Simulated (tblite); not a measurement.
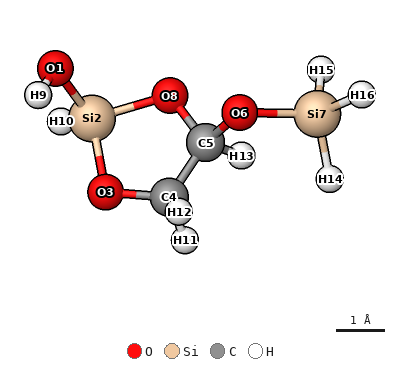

C$_{2}$H$_{8}$O$_{4}$Si$_{2}$, before the relaxation. Style: ball-and-stick. Shown face on.

Theory: GFN2-xTB geometry optimisation, gas phase (tblite 0.8.0).

```xyz
16

O    -3.0560    1.1180    0.5698
Si   -2.1706    0.0375   -0.4101
O    -1.6524   -1.3638    0.4668
C    -0.2978   -1.2665    0.6006
C     0.2934   -0.0736    0.0647
O     0.9481    0.7792    0.9516
Si    2.5652    0.8963    0.3290
O    -0.6025    0.7264   -0.6079
H    -3.3216    0.6153    1.3985
H    -2.8437   -0.2815   -1.6457
H     0.1413   -2.1947    0.1255
H    -0.0318   -1.3997    1.6924
H     1.0658   -0.3457   -0.7026
H     3.0038   -0.4826    0.0453
H     2.4839    1.6778   -0.9237
H     3.4672    1.5665    1.3018
```

**What does the optimiser find from here?**

After 222 geometry steps the energy has fallen by 38.6 kcal/mol. The atom that moves furthest after the best rigid fit is H14 (3.38 Å). By element the largest moves are H 3.38 Å, O 1.55 Å, C 1.04 Å, Si 1.03 Å. Near-neighbour distances that change, for instance: C4–C5 1.435 → 1.550 Å, O6–Si7 1.737 → 1.626 Å, O1–Si2 1.706 → 1.606 Å, Si2–O3 1.732 → 1.639 Å. Bond angles that change, for instance: C5–O6–Si7 104.5° → 128.7°, Si2–O1–H9 107.1° → 122.5°, O6–Si7–H16 111.2° → 97.0°. Among other motions, torsion angles change about C5–O6 by about 155°, O1–Si2 by about 65°, Si2–O3 by about 20°. Cost: 2.9 s on 1 thread of Arm Neoverse N1, with other jobs on the host.

Final geometry:

```xyz
16

O    -2.1977    1.5335    0.2352
Si   -1.7429    0.0783   -0.2714
O    -1.2750   -0.9275    0.9347
C    -0.1363   -1.6464    0.5763
C     0.5865   -0.8594   -0.5466
O     1.6613   -0.1645   -0.0452
Si    1.6791    1.2831    0.6954
O    -0.3419   -0.0190   -1.1308
H    -1.6613    2.0640    0.8237
H    -2.8381   -0.3992   -1.0800
H    -0.4245   -2.6387    0.2180
H     0.5205   -1.7423    1.4429
H     0.9780   -1.5416   -1.3156
H     1.1946    2.3639   -0.1652
H     0.8810    1.2922    1.9316
H     3.1090    1.3324    0.9531
```

After the run, drawn alike:

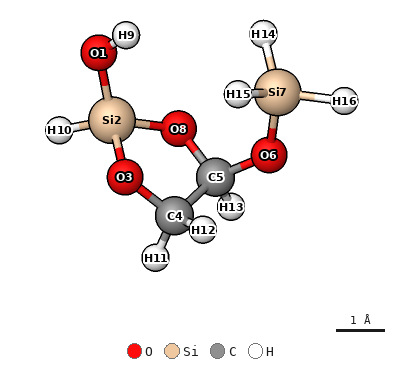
